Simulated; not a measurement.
# Simulated STM of Al(110)-(1x2)-Sn surface alloy, part 2 of 3

Wanted: filled- and empty-state images of Al(110)-(1x2)-Sn surface alloy.

Plane-wave DFT, PBE, built-in PAW (the session's first sound run).

So far, work function, upper face (eV): step 2 (relaxation) 3.97.

### Step 3. Band densities for the images

This step: plane-wave DFT, PBE, built-in PAW; Tersoff-Hamann images.

In the Tersoff-Hamann model the current follows the density of the states between the Fermi level and the bias, at the tip's place. That density is a faint tail, so the mesh is dense, empty bands are added and converged tightly, and narrow windows give the spectrum.

Input file input.yaml:

```yaml
crystal:
  lattice:
    - [8.1, 0.0, 0.0]
    - [0.0, 2.8637824638, 0.0]
    - [0.0, 0.0, 23.3155649276]
  atoms:
    - { symbol: Al, position: [0.0, 0.0, 0.3645633304] }
    - { symbol: Al, position: [0.5, 0.0, 0.3645633304] }
    - { symbol: Al, position: [0.25, 0.5, 0.4259768641] }
    - { symbol: Al, position: [0.75, 0.5, 0.4259768641] }
    - { symbol: Al, position: [0.0, 0.0, 0.4863067978] }
    - { symbol: Al, position: [0.5, 0.0, 0.4877269811] }
    - { symbol: Al, position: [0.2534484078, 0.5, 0.5493155626] }
    - { symbol: Al, position: [0.7465515922, 0.5, 0.5493155626] }
    - { symbol: Al, position: [0.0, 0.0, 0.6052444383] }
    - { symbol: Sn, position: [0.5, 0.0, 0.6254925924] }
kpoints:
  mp_grid: { grid: [8, 20, 1] }
hamiltonian:
  xc: pbe
scf:
  occupations: { method: fermi_dirac, width: 0.05 }
  convergence: { dr2_threshold: 1.0e-09 }
  n_extra_bands: 22
efield:
  axis: 3
  dipole_correction: true
  ramp_position: 0.97
  ramp_width: 0.06
output:
  band_densities:
    - { e_range: [-0.3, 0] }
    - { e_range: [-1.0, 0] }
    - { e_range: [-2.0, 0] }
    - { e_range: [0, 0.3] }
    - { e_range: [0, 1.0] }
    - { e_range: [0, 2.0] }
    - { e_range: [-2.0, -1.8] }
    - { e_range: [-1.8, -1.6] }
    - { e_range: [-1.6, -1.4] }
    - { e_range: [-1.4, -1.2] }
    - { e_range: [-1.2, -1.0] }
    - { e_range: [-1.0, -0.8] }
    - { e_range: [-0.8, -0.6] }
    - { e_range: [-0.6, -0.4] }
    - { e_range: [-0.4, -0.2] }
    - { e_range: [-0.2, 0.0] }
    - { e_range: [0.0, 0.2] }
    - { e_range: [0.2, 0.4] }
    - { e_range: [0.4, 0.6] }
    - { e_range: [0.6, 0.8] }
    - { e_range: [0.8, 1.0] }
    - { e_range: [1.0, 1.2] }
    - { e_range: [1.2, 1.4] }
    - { e_range: [1.4, 1.6] }
    - { e_range: [1.6, 1.8] }
    - { e_range: [1.8, 2.0] }
  band_residual_tolerance: 0.0001
  dos: { projected: true, e_range: [-5, 4] }
  write_potential: true
  write_density: true
  volumetric_format: npy
```

On the command line:

```sh
dft run input.yaml --threads 2 --pin off --max-ram 3072MiB --backend cpu --events-out ev --progress --plain --runs-dir out
```

Numbers of over 12 decimals in the logs are rounded to 6 here.

The log of the run:

```text
[...]
Crystal: 10 atoms, lattice volume = 540.843 Å³
Basis set: ecut = 420 eV, 10603 PW (Γ)
Bands: 43, of which v1, the nominal top of the filled ones, is band 21 counted from 1 (20 counted from 0)
Symmetry: 4 space group operations
[...]
k-points: 55 of 160
[...]
SCF iter   1: F=—  HF=-10859.002796 eV  |F-HF|=—  |Δ(HF+E_count)|=         —  Δρ=1.49e-3  dr2=1.41e-1  ethr=1.77e-3  p=-0.015 e·Å  D=-4.94e-3 V/Å  ΔV_dip=0.12 eV  dr2_dipole=3.68e-2  V_vac-E_F(+/−)=4.06/3.95 eV  ⟨swp⟩=8.6  Hψ=13651  notcnv=0  defer=324
[...]
SCF iter   9: F=-10858.993569 eV  HF=-10858.993569 eV  |F-HF|=2.15e-10  |Δ(HF+E_count)|=   2.45e-9  Δρ=1.33e-7  dr2=2.33e-10  ethr=2.44e-12  p=0.003 e·Å  D=1.03e-3 V/Å  ΔV_dip=-0.02 eV  dr2_dipole=1.81e-11  V_vac-E_F(+/−)=3.96/3.98 eV  ⟨swp⟩=25.8  Hψ=17861  notcnv=0
SCF 1 converged in 9 iterations: F = -10858.993569 eV  dr2 = 2.33e-10
[...]
SCF converged after 9 iterations
Free energy (F): -10858.993569 eV
[...]
Internal energy: -10858.948644 eV  (E = F + TS)
E sigma→0 (E₀):  -10858.971107 eV
Entropy (-TS):   -0.044925 eV (-4.493 meV/atom)
Fermi energy:    0.099433 eV
Dipole field:    D = 0.001035 V/Å  (p = 0.003095 e·Å, saw-weighted, corrected)
Work function:   Φ+ = 3.9570 eV   Φ− = 3.9812 eV
[...]
--- Band table (eV; the first three rows and the last of 55) ---
  k-point 0: bands = [... 17 lower, -1.0793, -0.8466, -0.8088, -0.1449, 0.4612, 0.9249, 1.6345, 1.8214, ... 18 higher]
  k-point 1: bands = [... 17 lower, -1.0374, -0.8020, -0.7650, -0.1023, 0.5031, 0.9667, 1.6775, 1.8618, ... 18 higher]
  k-point 2: bands = [... 17 lower, -0.9134, -0.6686, -0.6339, 0.0254, 0.6273, 1.0914, 1.8064, 1.9807, ... 18 higher]
  k-point 54: bands = [... 17 lower, -0.9906, -0.9489, -0.8938, -0.8559, -0.1066, 0.2253, 0.4236, 0.8007, ... 18 higher]
--- Band densities, each state counted as filled ---
  window                                       electrons  max residual (eV)  cut levels
  e_range: [-0.3, 0]                            1.637500             6.3e-6           0
  e_range: [-1, 0]                              4.387500             6.3e-6           0
  e_range: [-2, 0]                              8.637500             6.3e-6           0
  e_range: [0, 0.3]                             1.487500             4.9e-5           0
  e_range: [0, 1]                               4.925000             4.9e-5           0
  e_range: [0, 2]                              10.525000             4.9e-5           0
  e_range: [-2, -1.8]                           0.912500             5.6e-6           0
  e_range: [-1.8, -1.6]                         0.887500             5.5e-6           0
  e_range: [-1.6, -1.4]                         0.400000             4.9e-6           0
  e_range: [-1.4, -1.2]                         1.025000             4.9e-6           0
  e_range: [-1.2, -1]                           1.025000             5.7e-6           0
  e_range: [-1, -0.8]                           0.825000             5.2e-6           0
  e_range: [-0.8, -0.6]                         0.750000             5.4e-6           0
  e_range: [-0.6, -0.4]                         0.650000             5.1e-6           0
  e_range: [-0.4, -0.2]                         1.050000             5.5e-6           0
  e_range: [-0.2, 0]                            1.112500             6.3e-6           0
  e_range: [0, 0.2]                             1.037500             4.1e-5           0
  e_range: [0.2, 0.4]                           0.875000             4.9e-5           0
  e_range: [0.4, 0.6]                           0.987500             4.3e-5           0
  e_range: [0.6, 0.8]                           1.062500             3.4e-5           0
  e_range: [0.8, 1]                             0.962500             3.1e-5           0
  e_range: [1, 1.2]                             1.137500             3.3e-5           0
  e_range: [1.2, 1.4]                           1.087500             3.4e-5           0
  e_range: [1.4, 1.6]                           1.112500             3.3e-5           0
  e_range: [1.6, 1.8]                           1.037500             2.9e-5           0
  e_range: [1.8, 2]                             1.225000             3.2e-5           0
```

Wall time 80 s (2 threads of Arm Neoverse V2, shared host); peak memory 1.6 GiB; 2.6 min of CPU time.

Numbers from this step:

```yaml
energy_at_zero_smearing: -10858.9711 eV
work_function_upper_face: 3.957 eV
work_function_lower_face: 3.981 eV
dipole_along_the_normal: 0.003095 e·Å
decay_constant_at_minus_0p3_v: 1.102 Å⁻¹
decay_constant_at_minus_1_v: 1.123 Å⁻¹
decay_constant_at_minus_2_v: 1.144 Å⁻¹
decay_constant_at_plus_0p3_v: 1.083 Å⁻¹
decay_constant_at_plus_1_v: 1.076 Å⁻¹
decay_constant_at_plus_2_v: 0.8388 Å⁻¹
step_between_the_vacuum_levels: -0.02414 eV
```

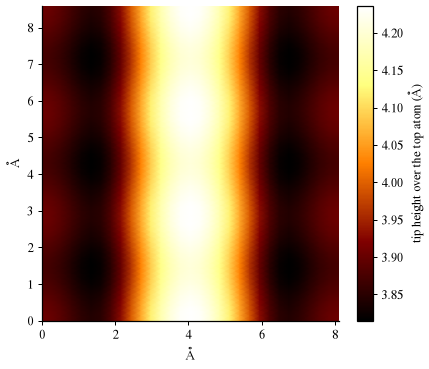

Tip height over the top atom over a1 and a2. Constant current at the density 2.352e-04 e/Å^3, sample bias +2 V. The cell is repeated, with its origin at the lower left corner.

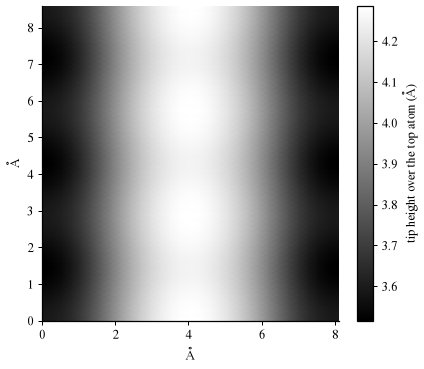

Tip height over the top atom over a1 and a2. Constant current at the density 9.094e-06 e/Å^3, sample bias -0.3 V. The cell is repeated, with its origin at the lower left corner.

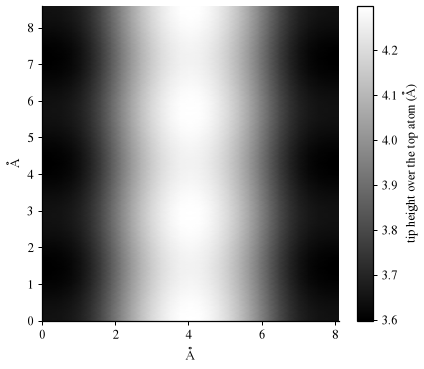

Tip height over the top atom over a1 and a2. Constant current at the density 2.393e-05 e/Å^3, sample bias -1 V. The cell is repeated, with its origin at the lower left corner.

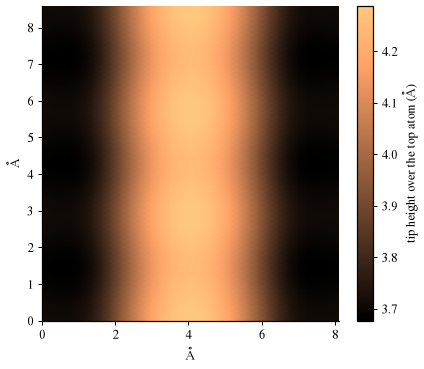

Tip height over the top atom over a1 and a2. Constant current at the density 3.850e-05 e/Å^3, sample bias -2 V. The cell is repeated, with its origin at the lower left corner.

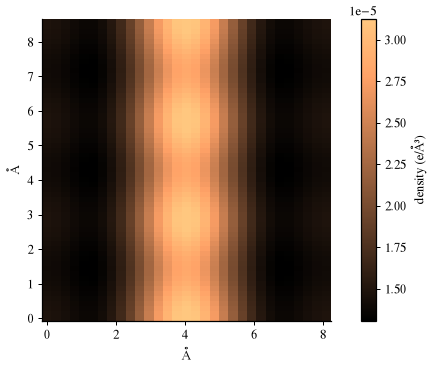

Density over a1 and a2. Constant height 4 Å over the top atom, sample bias +0.3 V. The cell is repeated, with its origin at the lower left corner.

Table of local density of states 4 A over the top atom by energy, zero at the Fermi level; values in e/(Å³ eV):

| energy (eV) | mean over the cell | over Sn (atom 10) | over Al (atom 9) |
| --- | --- | --- | --- |
| -1.90 | 3.8e-6 | 7.9e-6 | 3.0e-6 |
| -1.70 | 4.8e-6 | 1.2e-5 | 3.1e-6 |
| -1.50 | 1.9e-6 | 5.6e-6 | 1.4e-6 |
| -1.30 | 1.5e-5 | 3.3e-5 | 8.5e-6 |
| -1.10 | 4.8e-5 | 8.9e-5 | 2.9e-5 |
| -0.90 | 1.9e-5 | 3.8e-5 | 1.2e-5 |
| -0.70 | 1.6e-5 | 2.9e-5 | 9.8e-6 |
| -0.50 | 2.6e-5 | 5.4e-5 | 1.1e-5 |
| -0.30 | 2.7e-5 | 6.7e-5 | 3.1e-6 |
| -0.10 | 3.2e-5 | 5.7e-5 | 1.6e-5 |
| 0.10 | 7.6e-5 | 1.2e-4 | 6.3e-5 |
| 0.30 | 4.9e-5 | 9.6e-5 | 3.8e-5 |
| 0.50 | 4.8e-5 | 9.4e-5 | 4.3e-5 |
| 0.70 | 4.1e-5 | 9.5e-5 | 2.5e-5 |
| 0.90 | 3.7e-5 | 6.1e-5 | 2.7e-5 |
| 1.10 | 5.3e-5 | 7.4e-5 | 5.6e-5 |
| 1.30 | 5.7e-5 | 8.4e-5 | 5.2e-5 |
| 1.50 | 5.3e-5 | 9.2e-5 | 5.5e-5 |
| 1.70 | 4.5e-4 | 6.4e-4 | 3.8e-4 |
| 1.90 | 3.2e-4 | 4.7e-4 | 2.6e-4 |

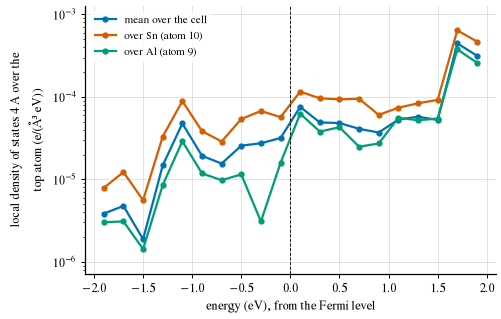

Local density of states 4 A over the top atom against energy.

States from 0 to 0.3 eV. Planar mean of the window's density against height over the top atom:

```csv
height over the top atom (Å),planar mean of the window's density (e/Å³)
1.50,0.00280
1.75,0.00183
2.00,0.00116
2.25,7.2e-4
2.50,4.4e-4
2.75,2.6e-4
3.00,1.6e-4
3.25,9.4e-5
3.50,5.5e-5
3.75,3.2e-5
4.00,1.9e-5
4.25,1.1e-5
4.50,6.3e-6
4.75,3.6e-6
5.00,2.1e-6
5.25,1.2e-6
5.50,6.8e-7
5.75,3.9e-7
6.00,2.2e-7
6.25,1.3e-7
6.50,7.3e-8
6.75,4.2e-8
7.00,2.4e-8
```

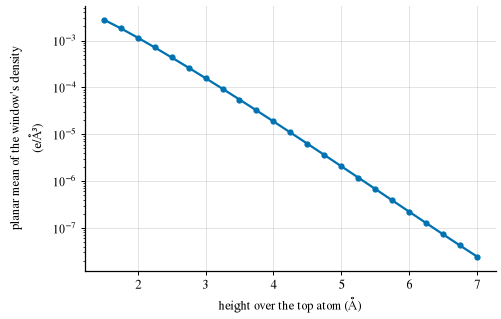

Planar mean of the window's density against height over the top atom.

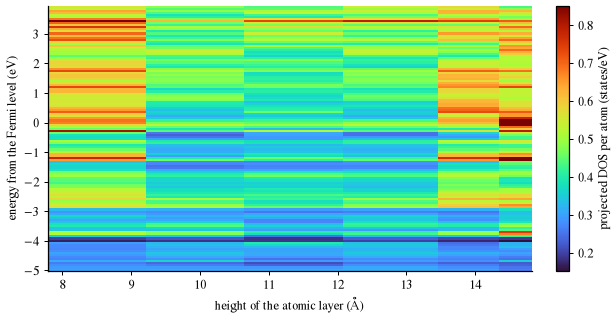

Projected DOS per atom over height of the atomic layer and energy from the Fermi level. Layers: Al2 Al2 Al2 Al2 Al Sn from below.

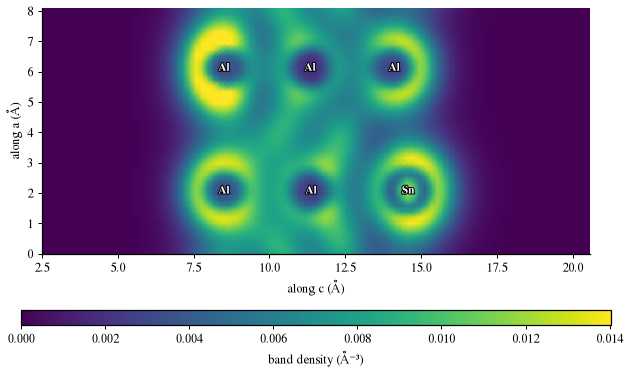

Band density in the ca plane at fractional y = 0.000, with atoms of Al and Sn within 0.2 Å of it. The map starts off the cell's origin, so that atoms lie inside it. The far vacuum is left out of the map.

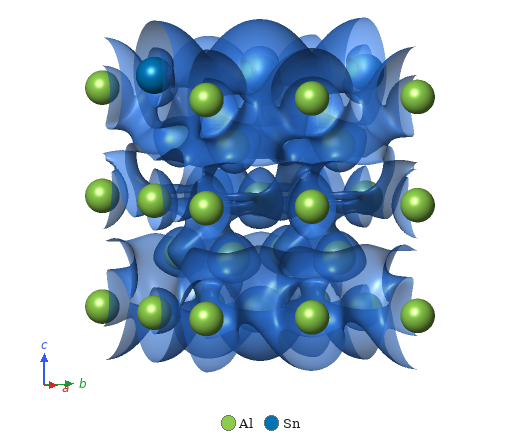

Surface of band density = 0.0074 Å⁻³, which holds about 70 % of the integral of its size. 1×2×1 cells are drawn.

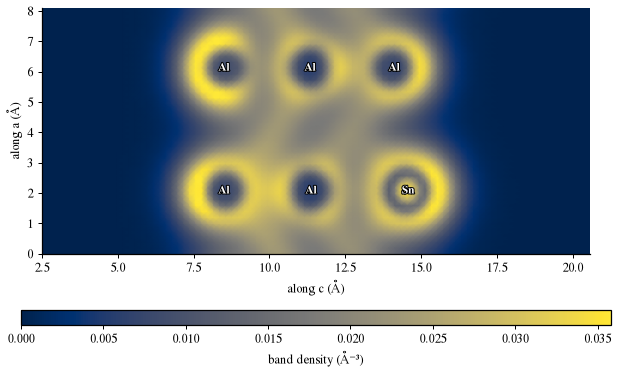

Band density in the ca plane at fractional y = 0.000, with atoms of Al and Sn within 0.2 Å of it. The map starts off the cell's origin, so that atoms lie inside it. The far vacuum is left out of the map.

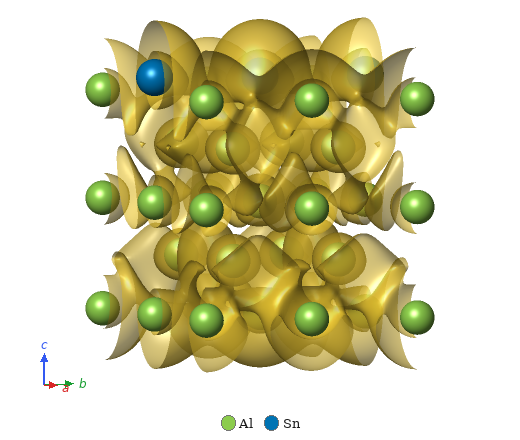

Surface of band density = 0.021 Å⁻³, which holds about 70 % of the integral of its size. 1×2×1 cells are drawn.

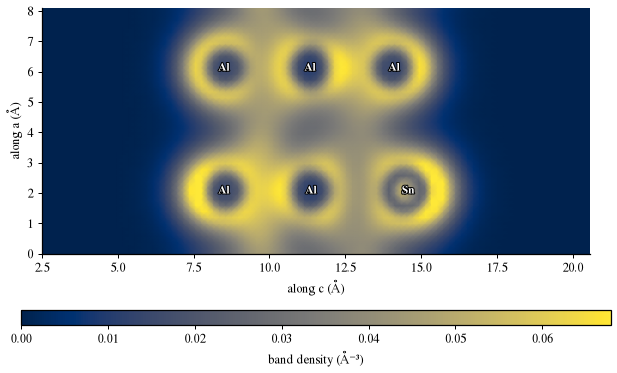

Band density in the ca plane at fractional y = 0.000, with atoms of Al and Sn within 0.2 Å of it. The map starts off the cell's origin, so that atoms lie inside it. The far vacuum is left out of the map.

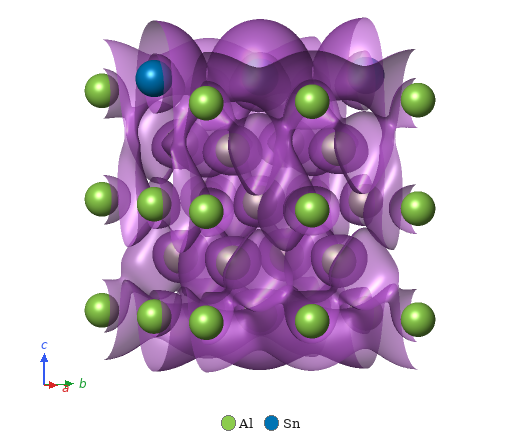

Surface of band density = 0.041 Å⁻³, which holds about 70 % of the integral of its size. 1×2×1 cells are drawn.

By hand: a state at energy E under a flat barrier decays with κ = 0.512 √(barrier in eV) Å⁻¹. For the window at +0.3 V the mean barrier is 3.96 − (+0.15) = 3.81 eV, so κ = 1.00 Å⁻¹ for states at the zone centre; the fit gives 1.08 Å⁻¹. It is larger, as for states with momentum along the surface, which decay faster.

Over the biases and setpoints the corrugation runs from 0.40 to 0.96 Å.

### Step 4. Varying the input

A run with a changed input: it repeats the earlier run that gave the images with kpoints.mp_grid.grid from [8, 20, 1] to [2, 5, 1]; its output block differs too.

input.yaml, the sections that differ from step 3:

```yaml
kpoints:
  mp_grid: { grid: [2, 5, 1] }
output:
  band_densities: [{ e_range: [-1.0, 0] }, { e_range: [0, 1.0] }]
  write_potential: true
  write_density: true
  volumetric_format: npy
# crystal, hamiltonian, scf, efield: as in step 3
```

The log of the run:

```text
[...]
Crystal: 10 atoms, lattice volume = 540.843 Å³
Basis set: ecut = 420 eV, 10603 PW (Γ)
Bands: 43, of which v1, the nominal top of the filled ones, is band 21 counted from 1 (20 counted from 0)
Symmetry: 4 space group operations
[...]
k-points: 6 of 10
[...]
SCF iter   1: F=—  HF=-10859.034742 eV  |F-HF|=—  |Δ(HF+E_count)|=         —  Δρ=2.77e-3  dr2=4.51e-1  ethr=1.77e-3  p=-0.015 e·Å  D=-4.94e-3 V/Å  ΔV_dip=0.12 eV  dr2_dipole=4.22e-2  V_vac-E_F(+/−)=4.09/3.97 eV  ⟨swp⟩=8.5  Hψ=1484  notcnv=0  defer=43
[...]
SCF iter  10: F=-10858.986986 eV  HF=-10858.986986 eV  |F-HF|=3.53e-10  |Δ(HF+E_count)|=   3.76e-9  Δρ=1.75e-7  dr2=4.64e-10  ethr=2.44e-12  p=0.005 e·Å  D=1.81e-3 V/Å  ΔV_dip=-0.04 eV  dr2_dipole=1.00e-11  V_vac-E_F(+/−)=4.13/4.17 eV  ⟨swp⟩=19.5  Hψ=1631  notcnv=0
SCF 1 converged in 10 iterations: F = -10858.986986 eV  dr2 = 4.64e-10
[...]
SCF converged after 10 iterations
Free energy (F): -10858.986986 eV
[...]
Internal energy: -10858.949984 eV  (E = F + TS)
E sigma→0 (E₀):  -10858.968485 eV
Entropy (-TS):   -0.037003 eV (-3.700 meV/atom)
Fermi energy:    -0.028224 eV
Dipole field:    D = 0.001811 V/Å  (p = 0.005414 e·Å, saw-weighted, corrected)
Work function:   Φ+ = 4.1306 eV   Φ− = 4.1729 eV
[...]
--- Band table (eV; the first three rows and the last of 6) ---
  k-point 0: bands = [... 17 lower, -1.1225, -0.9577, -0.9249, -0.2517, 0.3804, 0.8096, 1.5541, 1.8046, ... 18 higher]
  k-point 1: bands = [... 17 lower, -0.5764, -0.2537, -0.2199, 0.4270, 0.7322, 1.0724, 1.4230, 2.1120, ... 18 higher]
  k-point 2: bands = [... 17 lower, -1.2238, -0.8377, -0.7472, -0.2152, 0.0990, 0.2502, 0.4308, 1.2476, ... 18 higher]
  k-point 5: bands = [... 17 lower, -1.6138, -1.0192, -0.5024, -0.1305, -0.1019, 0.3263, 0.6128, 0.6260, ... 18 higher]
--- Band densities, each state counted as filled ---
  window                                       electrons  max residual (eV)  cut levels
  e_range: [-1, 0]                              5.400000             5.0e-6           0
  e_range: [0, 1]                               4.400000             4.1e-4           0
```

The job ended after 7.4 s (2 threads; peak memory 0.68 GiB).

```
                                    quantity  this run  earlier run  difference
              work function, upper face (eV)     4.131        3.957        0.17
              work function, lower face (eV)     4.173        3.981        0.19
               dipole along the normal (e·Å)  0.005414     0.003095      0.0023
                decay constant at -1 V (Å⁻¹)     1.125        1.123      0.0025
corrugation at -1 V, setpoint from 2.5 Å (Å)    0.7025       0.9509       -0.25
                decay constant at +1 V (Å⁻¹)     1.092        1.076       0.016
corrugation at +1 V, setpoint from 2.5 Å (Å)    0.9762       0.8500        0.13
```

What moves beyond 0.01 in its unit (for the dipole 0.5 % and 5e-5 e·Å, for corrugations under 0.1 Å a tenth of their size): dipole along the normal (+0.00232 e·Å), corrugation at -1 V, setpoint from 2.5 Å (-0.248 Å), work function, lower face (+0.192 eV), work function, upper face (+0.174 eV) and corrugation at +1 V, setpoint from 2.5 Å (+0.126 Å), among others.

The change shows in the results, which are not taken further.

(Part 2 of 3 ends here.)

[Logs are printed without paths, hosts, clocks, repeated set-up lines and the standing remarks that a program may print on its own settings, such as how far it seeks lower states.]

[Hosts, paths, dates, database ids (printed as entryN), source tags and the programs' standing remarks are cut or masked in the printed files.]
